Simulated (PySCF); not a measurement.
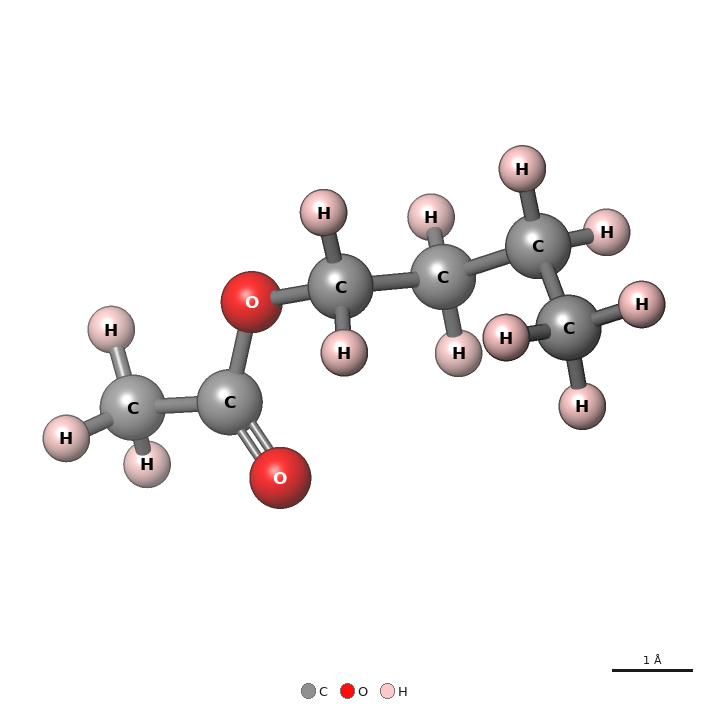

Distant atoms are faded towards the background colour. Computed geometry: PBE0-D3(BJ)/def2-SVP optimisation. No frequency run is at hand to confirm it as a minimum. Masses are those of the most abundant isotopes; constants are for the rigid equilibrium geometry.

Question: What kind of rotor is it, and what are its rotational constants in GHz?

Answer: An asymmetric top (C1): A = 5.10, B = 0.915, C = 0.844 GHz. Ray's parameter κ is −0.97, close to the prolate limit.

Run time: the PBE0-D3(BJ)/def2-SVP geometry optimisation behind this (20 atoms in its input) needed 66 s of wall time on one thread (processor not recorded).
